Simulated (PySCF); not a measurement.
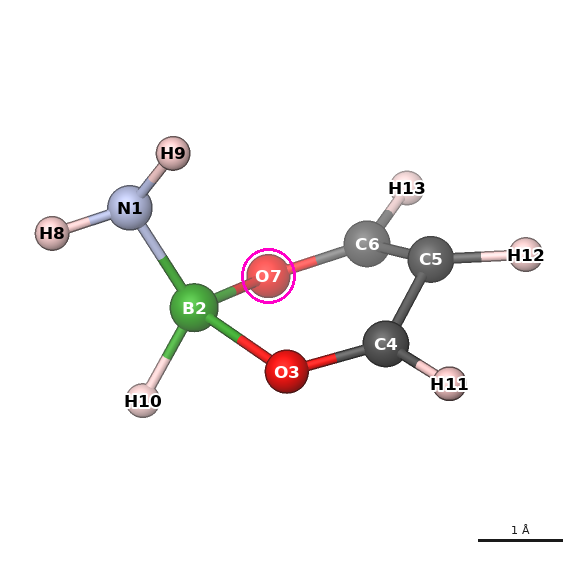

Orthographic view. Atoms fade into the background with distance from the viewer. Geometry: a frame of a GFN2-xTB molecular-dynamics simulation, not a minimum.

Which atoms are bonded to the circled atom?

The circled atom is O7; it is bonded to B2, C6.

Which atom is farthest from the viewer?

H13, 2.0 Å behind the mean position.

Of C5 and C6, which is nearer the viewer?

C5; the bond to C6 points away from the viewer, so it looks shorter than its 1.39 Å.

Which atom is nearest the viewer?

H11, 1.5 Å in front of the mean position.

Timing: the PBE0/pcSseg-1 NMR shielding run behind this (13 atoms in its input) took 32 s of wall time on one thread (processor not recorded).
